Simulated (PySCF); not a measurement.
C6H8Si (SMILES C#C[SiH]1CC=CC1)

Input

```
{"job": {"kind": "uv", "xc": "B3LYP", "basis": "def2-SVPD", "nstates": 8, "ntriplets": 3}, "charge": 0, "multiplicity": 1}
C      3.275675    -0.737169    -0.168840
C      2.146296    -0.468561    -0.482139
Si     0.403846    -0.055688    -0.953028
C     -0.850891    -1.230169    -0.118990
C     -1.641860    -0.334817     0.788594
C     -1.350627     0.953527     0.835348
C     -0.237667     1.483281    -0.020372
H      4.264263    -0.972102     0.105394
H      0.291691     0.025697    -2.415094
H     -0.377019    -2.024685     0.460642
H     -1.518047    -1.724196    -0.827810
H     -2.430789    -0.775091     1.382605
H     -1.883793     1.646832     1.470918
H      0.520240     1.958350     0.605426
H     -0.615731     2.262780    -0.684567
```

Launched as:

```sh
OMP_NUM_THREADS=1 python probes_run.py task.json out
```

Geometry: GFN2-xTB.

These are results of B3LYP/def2-SVPD, SCF density, gas phase (PySCF), not measurements.

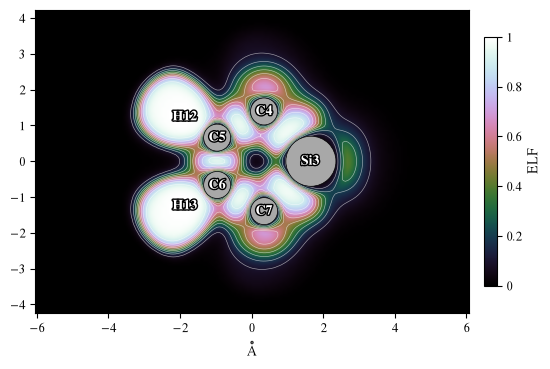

Figure 1. ELF on the plane of atoms C4, Si3 and C7. Grey discs cover the atomic cores.

What does the map show?

Answer.
- Atoms in the plane: Si, C and H.
- C–H (1.08 Å): the ELF climbs to about 1 towards the hydrogen, as it does in any bond to H: an ordinary covalent bond to hydrogen.
- C–C (1.32 Å): the ELF peaks at about 0.95 between the atoms (a short, multiple covalent bond).
- C–Si (1.91 Å): the ELF peaks at about 0.95 between the atoms (a shared electron pair).

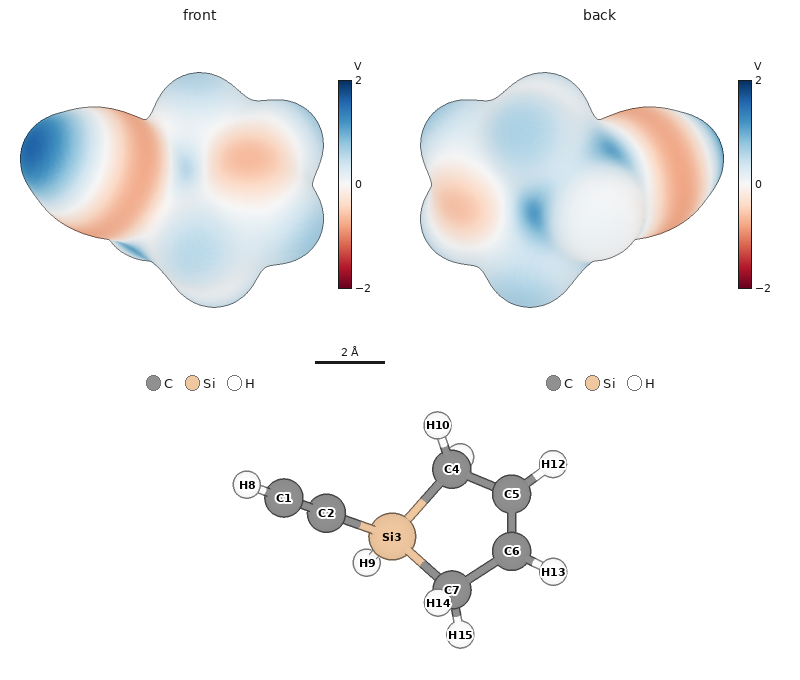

Figure 2. The electrostatic potential painted on the density surface at 0.002 e/bohr³, seen from the front and from behind; red is negative and blue positive. The bare structure is drawn below in the same view.

Describe the electrostatic potential map.

Answer. The most negative region (about −0.7 V) lies over C1 and C2, the most positive (about +1.5 V) over H8.

Cost: the TDDFT B3LYP/def2-SVPD run behind this (15 atoms in its input) took 44 s of wall time on one thread of Arm Neoverse V1, with a peak memory of 0.84 GiB. The host was shared, so the time is rough.
